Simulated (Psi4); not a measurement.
GaCl: frequency calculation

The run: frequency calculation of GaCl, SMILES [Cl][Ga]. Method and program: M06-2X/pcseg-1, RKS (Psi4 1.11).

The geometry was optimised with M06-2X/pcseg-1.

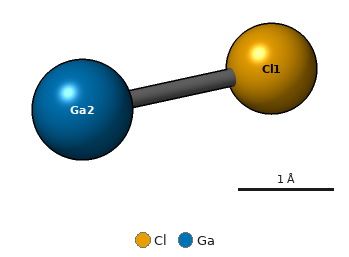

Fig. 1: The structure as given in the input (ball-and-stick view, seen at a tilt; atoms are numbered from 1 in the order of the input). Sticks mark near contacts. Bond lengths as drawn: Cl–Ga 2.25 Å.

### Input (run.py)
```python
import numpy as np
from ase.calculators.psi4 import Psi4
from ase.io import read
from ase.vibrations import Vibrations

a = read('clga.xyz')
calc = Psi4(atoms=a, method='m06-2x', basis='pcseg-1', memory='1600MB', num_threads=1, charge=0, multiplicity=1, label='psi4-calc')
calc.psi4.set_options({'df_basis_scf': 'def2-universal-jkfit'})
a.calc = calc

vib = Vibrations(a, delta=0.01)
vib.run()
vib.summary()
```

### File clga.xyz
```
2
ClGa
Cl     0.000000     0.000000    -0.047994
Ga     0.000000     0.000000     2.204557
```

Machine: 1 thread of Intel Xeon (Granite Rapids), 32 GiB of memory available, shared host.

Command:
```bash
python run.py
```

### Output
```
gradient() will perform analytic gradient computation.

   => Loading Basis Set <=

    Name: PCSEG-1
    Role: ORBITAL
    Keyword: BASIS

         ---------------------------------------------------------
                                   SCF
                              RKS Reference
                        1 Threads,   1525 MiB Core
         ---------------------------------------------------------

  ==> Geometry <==

    Molecular point group: c1
    Full point group: C_inf_v

    Geometry (in Angstrom), charge = 0, multiplicity = 1:

       Center              X                  Y                   Z               Mass
    ------------   -----------------  -----------------  -----------------  -----------------
         CL           0.000000000000     0.000000000000    -1.501020131482    34.968852682000
         GA           0.000000000000     0.000000000000     0.761530868518    68.925573500000

  Running in c1 symmetry.

  Rotational constants: A = ************  B =      0.14195  C =      0.14195 [cm^-1]
  Rotational constants: A = ************  B =   4255.50320  C =   4255.50320 [MHz]
  Nuclear repulsion =  123.257504481927697

  Charge       = 0
  Multiplicity = 1
  Electrons    = 48
  Nalpha       = 24
  Nbeta        = 24

  ==> Algorithm <==

  SCF Algorithm Type is DF.
  DIIS enabled.
  MOM disabled.
  Fractional occupation disabled.
  Guess Type is SAD.
  Energy threshold   = 1.00e-08
  Density threshold  = 1.00e-08
  Integral threshold = 1.00e-12

  ==> Primary Basis <==

  Basis Set: PCSEG-1
    Blend: PCSEG-1
    Number of shells: 19
    Number of basis functions: 45
    Number of Cartesian functions: 48
    Spherical Harmonics?: true
    Max angular momentum: 2

  ==> DFT Potential <==

   => LibXC <=

    Version 7.1.2

   => Composite Functional: M06-2X <=

    Deriv               =              1
    GGA                 =           TRUE
    Meta                =           TRUE

    Exchange Hybrid     =           TRUE
    MP2 Hybrid          =          FALSE

   => Exchange Functionals <=

    1.0000   XC_HYB_MGGA_X_M06_2X

   => Exact (HF) Exchange <=

    0.5400               HF

   => Correlation Functionals <=

    1.0000   XC_MGGA_C_M06_2X

   => LibXC Density Thresholds  <==

    XC_MGGA_C_M06_2X:  1.00E-12
    XC_HYB_MGGA_X_M06_2X:  1.00E-15

   => Molecular Quadrature <=

    Radial Scheme          =       TREUTLER
    Pruning Scheme         =           NONE
    Nuclear Scheme         =       TREUTLER

    Blocking Scheme        =         OCTREE
    BS radius alpha        =              1
    Pruning alpha          =              1
    Radial Points          =             75
    Spherical Points       =            302
    Total Points           =          42362
    Total Blocks           =            395
    Max Points             =            255
    Max Functions          =             44
    Weights Tolerance      =       1.00E-15

   => Loading Basis Set <=

    Name: DEF2-UNIVERSAL-JKFIT
    Role: JKFIT
    Keyword: DF_BASIS_SCF

  ==> Integral Setup <==

  DFHelper Memory: AOs need 0.007 GiB; user supplied 1.005 GiB.
  SCF_SUBTYPE=INCORE selected. In-core MEM_DF algorithm will be used.
  Using in-core AOs.

  ==> MemDFJK: Density-Fitted J/K Matrices <==

    J tasked:                   Yes
    K tasked:                   Yes
    wK tasked:                   No
    Memory [MiB]:              1028
    Algorithm:                 Core
    Schwarz Cutoff:           1E-12
    Mask sparsity (%):       2.2716
    Fitting Condition:        1E-10

   => Auxiliary Basis Set <=

  Basis Set: DEF2-UNIVERSAL-JKFIT
    Blend: DEF2-UNIVERSAL-JKFIT
    Number of shells: 98
    Number of basis functions: 394
    Number of Cartesian functions: 526
    Spherical Harmonics?: true
    Max angular momentum: 5

  Cached 100.0% of DFT collocation blocks in 0.113 [GiB].

  Minimum eigenvalue in the overlap matrix is 2.7021770055E-02.
  Reciprocal condition number of the overlap matrix is 8.7831731473E-03.
    Using symmetric orthogonalization.

  ==> Pre-Iterations <==

  SCF Guess: Superposition of Atomic Densities via on-the-fly atomic UHF (no occupation information).

   -------------------------
    Irrep   Nso     Nmo
   -------------------------
     A         45      45
   -------------------------
    Total      45      45
   -------------------------

  ==> Iterations <==

                           Total Energy        Delta E     RMS |[F,P]|

   @DF-RKS iter SAD: -2380.32588173100885   -2.38033e+03   0.00000e+00
   @DF-RKS iter   1: -2384.39924126935011   -4.07336e+00   1.88838e-02 ADIIS/DIIS
   @DF-RKS iter   2: -2384.76659506585474   -3.67354e-01   9.50127e-03 ADIIS/DIIS
   @DF-RKS iter   3: -2384.86029713037760   -9.37021e-02   2.30303e-03 ADIIS/DIIS
   @DF-RKS iter   4: -2384.86684457107322   -6.54744e-03   6.69418e-04 ADIIS/DIIS
   @DF-RKS iter   5: -2384.86746024761351   -6.15677e-04   7.36869e-05 DIIS
   @DF-RKS iter   6: -2384.86746801256550   -7.76495e-06   1.63613e-05 DIIS
   @DF-RKS iter   7: -2384.86746850911140   -4.96546e-07   3.19043e-06 DIIS
   @DF-RKS iter   8: -2384.86746853257773   -2.34663e-08   2.50353e-07 DIIS
   @DF-RKS iter   9: -2384.86746853293471   -3.56977e-10   3.31145e-08 DIIS
   @DF-RKS iter  10: -2384.86746853294198   -7.27596e-12   3.77369e-09 DIIS
  Energy and wave function converged.

  ==> Post-Iterations <==

   Electrons on quadrature grid:
      Ntotal   =   47.9999930971 ; deviation = -6.903e-06

    Orbital Energies [Eh]
    ---------------------

    Doubly Occupied:

       1A   -374.681015     2A   -102.597444     3A    -46.616194
       4A    -41.394896     5A    -41.394896     6A    -41.393592
       7A     -9.762661     8A     -7.489178     9A     -7.487122
      10A     -7.487122    11A     -5.790696    12A     -4.083627
      13A     -4.083627    14A     -4.078963    15A     -1.049383
      16A     -1.049378    17A     -1.047726    18A     -1.044927
      19A     -1.044927    20A     -0.870249    21A     -0.464193
      22A     -0.371432    23A     -0.371432    24A     -0.311691

    Virtual:

      25A     -0.041451    26A     -0.041451    27A      0.039341
      28A      0.176071    29A      0.260953    30A      0.260959
      31A      0.282248    32A      0.282248    33A      0.285287
      34A      0.320563    35A      0.320563    36A      0.334711
      37A      0.469796    38A      0.469796    39A      0.546593
      40A      0.725443    41A      0.826666    42A      0.826673
      43A      0.895072    44A      0.895072    45A      1.080629

    Final Occupation by Irrep:
              A
    DOCC [    24 ]
    NA   [    24 ]
    NB   [    24 ]

  @DF-RKS Final Energy: -2384.86746853294198

   => Energetics <=

    Nuclear Repulsion Energy =            123.2575044819276968
    One-Electron Energy =               -3565.6283411542372050
    Two-Electron Energy =                1106.2933561154586641
    DFT Exchange-Correlation Energy =     -48.7899879760910480
    Empirical Dispersion Energy =           0.0000000000000000
    VV10 Nonlocal Energy =                  0.0000000000000000
    Total Energy =                      -2384.8674685329419844

Computation Completed

Properties will be evaluated at   0.000000,   0.000000,   0.000000 [a0]

Properties computed using the SCF density matrix

 Multipole Moments:

 ------------------------------------------------------------------------------------
     Multipole            Electronic (a.u.)      Nuclear  (a.u.)        Total (a.u.)
 ------------------------------------------------------------------------------------

 L = 1.  Multiply by 2.5417464519 to convert [e a0] to [Debye]
 Dipole X            :         -0.0000000            0.0000000           -0.0000000
 Dipole Y            :         -0.0000000            0.0000000           -0.0000000
 Dipole Z            :          4.7530667           -3.6091602            1.1439065
 Magnitude           :                                                    1.1439065

 ------------------------------------------------------------------------------------

	total time  =          2 seconds =       0.03 minutes

         ------------------------------------------------------------
                                   SCF GRAD
         ------------------------------------------------------------

  ==> Geometry <==

    Molecular point group: c1
    Full point group: C_inf_v

    Geometry (in Angstrom), charge = 0, multiplicity = 1:

       Center              X                  Y                   Z               Mass
    ------------   -----------------  -----------------  -----------------  -----------------
         CL           0.000000000000     0.000000000000    -1.501020131482    34.968852682000
         GA           0.000000000000     0.000000000000     0.761530868518    68.925573500000

  Nuclear repulsion =  123.257504481927697

  ==> Basis Set <==

  Basis Set: PCSEG-1
    Blend: PCSEG-1
    Number of shells: 19
    Number of basis functions: 45
    Number of Cartesian functions: 48
    Spherical Harmonics?: true
    Max angular momentum: 2

  ==> DFJKGrad: Density-Fitted SCF Gradients <==

    Gradient:                    1
    J tasked:                  Yes
    K tasked:                  Yes
    wK tasked:                  No
    Integrals threads:           1
    Memory [MiB]:             1144
    Schwarz Cutoff:          1E-12
    Fitting Condition:       1E-10

   => Auxiliary Basis Set <=

  Basis Set: DEF2-UNIVERSAL-JKFIT
    Blend: DEF2-UNIVERSAL-JKFIT
    Number of shells: 98
    Number of basis functions: 394
    Number of Cartesian functions: 526
    Spherical Harmonics?: true
    Max angular momentum: 5

  ==> DFT Potential <==

   => LibXC <=

    Version 7.1.2

   => Composite Functional: M06-2X <=

    Deriv               =              1
    GGA                 =           TRUE
    Meta                =           TRUE

    Exchange Hybrid     =           TRUE
    MP2 Hybrid          =          FALSE

   => Exchange Functionals <=

    1.0000   XC_HYB_MGGA_X_M06_2X

   => Exact (HF) Exchange <=

    0.5400               HF

   => Correlation Functionals <=

    1.0000   XC_MGGA_C_M06_2X

   => LibXC Density Thresholds  <==

    XC_MGGA_C_M06_2X:  1.00E-12
    XC_HYB_MGGA_X_M06_2X:  1.00E-15

   => Molecular Quadrature <=

    Radial Scheme          =       TREUTLER
    Pruning Scheme         =           NONE
    Nuclear Scheme         =       TREUTLER

    Blocking Scheme        =         OCTREE
    BS radius alpha        =              1
    Pruning alpha          =              1
    Radial Points          =             75
    Spherical Points       =            302
    Total Points           =          42362
    Total Blocks           =            395
    Max Points             =            255
    Max Functions          =             44
    Weights Tolerance      =       1.00E-15

  -Total Gradient:
     Atom            X                  Y                   Z
    ------   -----------------  -----------------  -----------------
       1        0.000000000000    -0.000000000000    -0.002209802200
       2       -0.000000000001     0.000000000000     0.001196900551

	total time  =          0 seconds =       0.00 minutes
```

### Standard output
```
---------------------
  #    meV     cm^-1
---------------------
  0    1.2i      9.4i
  1    1.2i      9.4i
  2    0.1i      0.8i
  3    0.8       6.5
  4    0.8       6.5
  5   43.6     351.5
---------------------
Zero-point energy: 0.023 eV
```

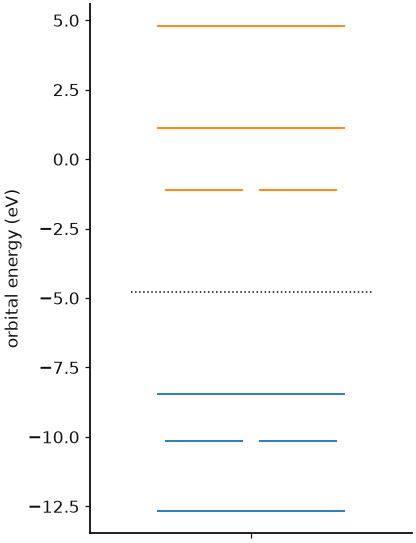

Fig. 2: Orbital energies near the frontier; the dotted line parts filled from empty levels, and levels within 0.02 eV of each other stand side by side. Highest filled −8.47 eV, lowest empty −1.11 eV, 7.36 eV apart.

### Key numbers

- outcome: converged
- total energy: −2384.867495 hartree
- basis functions: 45
- HOMO: −8.47 eV
- LUMO: −1.11 eV
- dipole moment: 2.83 D
- wall time: 21 s
- peak memory: 0.49 GiB
